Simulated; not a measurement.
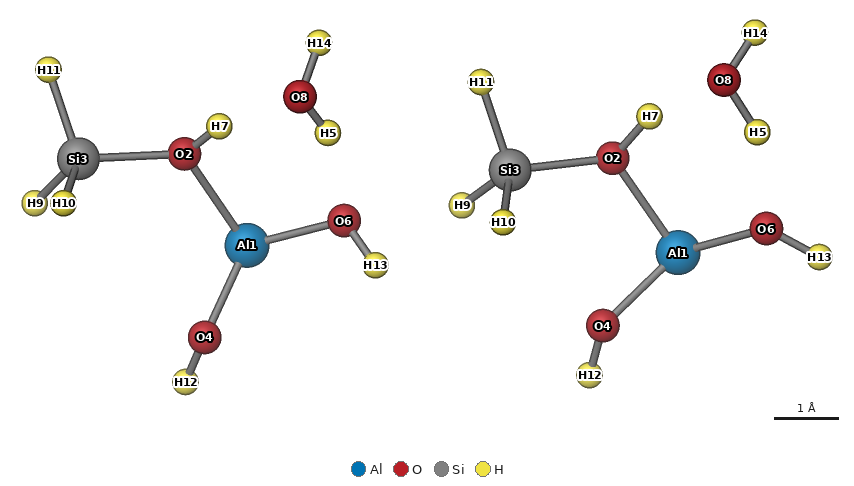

Two geometries of AlSiH$_{8}$O$_{4}$ (multiplicity 2) (started from a transition state, displaced along its imaginary mode), drawn at one scale. One is the start of a relaxation, the other its converged end. Style: ball-and-stick. Shown at a tilt.

All numbers below come from UKS PBE0-D4/def2-TZVP. Set-up: force threshold 0.005 eV/Å; at most 200 steps.

**Which one is relaxed?**

The right one is the relaxed one. The largest move after the best rigid fit is that of O4, 0.49 Å. By element the largest moves are O 0.49 Å, H 0.38 Å, Si 0.20 Å, Al 0.16 Å. Some distances before and after: O2–H7 0.826 → 1.018 Å, H5–O8 0.804 → 0.993 Å, Al1–O2 1.983 → 1.910 Å, Al1–O6 1.730 → 1.766 Å. Bond angles that change, for instance: O2–Al1–O4 103.7° → 92.6°, O4–Al1–O6 111.9° → 119.8°, Si3–O2–H7 125.2° → 117.6°. Among other motions, groups turn about Al1–O6 by about 70°. The energy falls by 55.3 kcal/mol in 17 accepted moves (21 points after the start). Largest force component: 14 eV/Å at the start, 0.0017 eV/Å at the end. The line search rejected the trial steps at points 5, 8, 12, 14 of the run, counted from 0.

The PBE0-D4/def2-TZVP run behind this (14 atoms in its input) took 26 s on one NVIDIA H100 GPU, with 4 threads of AMD EPYC 7R13. Command: `dft run in.yaml --threads 4 --pin off --events-out ev --progress --plain --max-ram 46080MiB --backend cuda --devices 0, --max-vram 37GiB`. The host and GPU were shared, so the time is rough. The program was a development build.
